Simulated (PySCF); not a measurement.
**C2H6Se (SMILES CC[SeH]): MP2/ccECP-cc-pVDZ (core potential)**

What is the vertical ionisation energy of C2H6Se at MP2/ccECP-cc-pVDZ (core potential)? The job is set up through a Python script.

Program for the calculation: PySCF 2.14.0.

### Step 1. Starting point

The species is C2H6Se (9 atoms), meant as a singlet with charge 0. As SMILES, `CC[SeH]`. The coordinates come from a PBE0-D4/def2-TZVP relaxation. This is one conformer, not always the lowest.

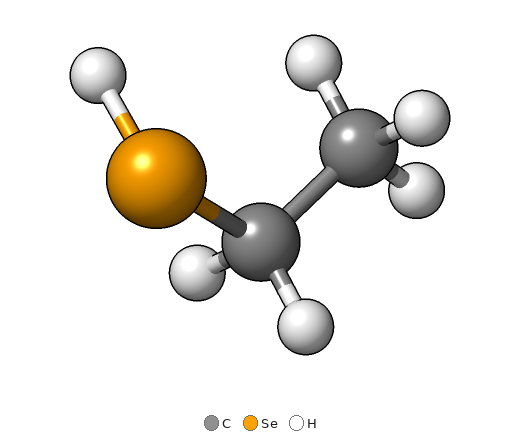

The structure, seen from a chosen angle (carbon grey, selenium orange, hydrogen white).

### Step 2. A single-point energy at MP2/ccECP-cc-pVDZ (core potential)

Contents of mol.xyz:

```xyz
9
C2H6Se
C     -0.462800     0.619900    -0.594700
C      0.220000    -0.651600    -0.143800
Se     1.467300    -0.399500     1.344200
H     -1.113000     0.420000    -1.452400
H      0.266900     1.377400    -0.885600
H     -1.080700     1.040500     0.201600
H      0.845200    -1.070700    -0.934700
H     -0.495600    -1.419800     0.148200
H      0.441100     0.037700     2.300200
```

Contents of calc.py:

```python
from pyscf import gto, mp

system = gto.Mole()
system.atom = 'mol.xyz'
system.spin = 0
system.charge = 0
system.ecp = {'C': 'ccecp', 'Se': 'ccecp', 'H': 'ccecp'}
system.basis = 'ccecp-cc-pvdz'
system.verbose = 4
system.max_memory = 1860
system.build()

myscf = system.RHF()
myscf.conv_tol = 1e-10
myscf.kernel()
if not myscf.converged:
    myscf = myscf.newton().run(myscf.mo_coeff, myscf.mo_occ)

pt = mp.MP2(myscf).run()
e_tot = pt.e_tot
print('E = %.10f Eh' % e_tot)
```

The run is started by

```
OMP_NUM_THREADS=1 python calc.py
```

What it wrote:

```text
PySCF version 2.14.0

[... 63 lines left out ...]
converged SCF energy = -23.6636801999496
[... 1 line left out ...]
******** <class 'pyscf.mp.mp2.RMP2'> ********
nocc = 10, nmo = 69
E(RMP2) = -24.0676447186411  E_corr = -0.40396451869158
E(SCS-RMP2) = -24.0712131846861  E_corr = -0.407532984736589
E_corr(same-spin) = -0.0891051204153551
E_corr(oppo-spin) = -0.314859398276225
E = -24.0676447186 Eh
```

Run time: 6 s. Hardware: 1 thread of Arm Neoverse N1, shared host; peak memory 0.15 GiB.

### Step 3. The doublet cation, same level

Contents of input.py:

```python
from pyscf import gto, mp

system = gto.Mole()
system.atom = '''
C     -0.462800     0.619900    -0.594700
C      0.220000    -0.651600    -0.143800
Se     1.467300    -0.399500     1.344200
H     -1.113000     0.420000    -1.452400
H      0.266900     1.377400    -0.885600
H     -1.080700     1.040500     0.201600
H      0.845200    -1.070700    -0.934700
H     -0.495600    -1.419800     0.148200
H      0.441100     0.037700     2.300200
'''
system.charge = 1
system.verbose = 3
system.max_memory = 1860
system.spin = 1
system.basis = 'ccecp-cc-pvdz'
system.ecp = {'C': 'ccecp', 'Se': 'ccecp', 'H': 'ccecp'}
system.build()

mf = system.UHF()
mf.conv_tol = 1e-10
mf.kernel()
if not mf.converged:
    mf = mf.newton().run(mf.mo_coeff, mf.mo_occ)

pt = mp.MP2(mf).run()
e_tot = pt.e_tot
print('Final energy', e_tot)
```

The run is started by

```
OMP_NUM_THREADS=1 python input.py
```

What it wrote:

```text
converged SCF energy = -23.372680593383  <S^2> = 0.76286653  2S+1 = 2.0128254
E(UMP2) = -23.7484467978148  E_corr = -0.375766204431809
E(SCS-UMP2) = -23.7531565907312  E_corr = -0.380475997348261
Final energy -23.74844679781477
```

Run time: 6.9 s. Hardware: 1 thread of Arm Neoverse N1, shared host; peak memory 0.16 GiB.

### Step 4. Summary of results

At MP2/ccECP-cc-pVDZ (core potential):

```
                                                                  quantity         value
                                              singlet C2H6Se: total energy  -24.06764 Eh
                      singlet C2H6Se: dipole moment (Hartree–Fock density)        1.95 D
                       singlet C2H6Se: HOMO energy (Hartree–Fock orbitals)      -9.08 eV
                       singlet C2H6Se: LUMO energy (Hartree–Fock orbitals)       3.81 eV
                     singlet C2H6Se: HOMO–LUMO gap (Hartree–Fock orbitals)      12.89 eV
                                        singlet C2H6Se: correlation energy    -404.0 mEh
                                              doublet cation: total energy  -23.74845 Eh
doublet cation: HOMO energy (Hartree–Fock orbitals) (highest over α and β)     -18.21 eV
 doublet cation: LUMO energy (Hartree–Fock orbitals) (lowest over α and β)      -6.84 eV
                                        doublet cation: correlation energy    -375.8 mEh
                         doublet cation: ⟨S²⟩ of the reference determinant         0.763
                        vertical ionisation energy (to the doublet cation)      8.686 eV
```

The vertical ionisation energy comes to 8.69 eV (838 kJ/mol). Mulliken charges (singlet C2H6Se) of the mean-field density run from -0.21 on C2 to +0.09 on H8. Mulliken charges (doublet cation) of the mean-field density run from -0.29 on C2 to +0.65 on Se3; they depend strongly on the basis.
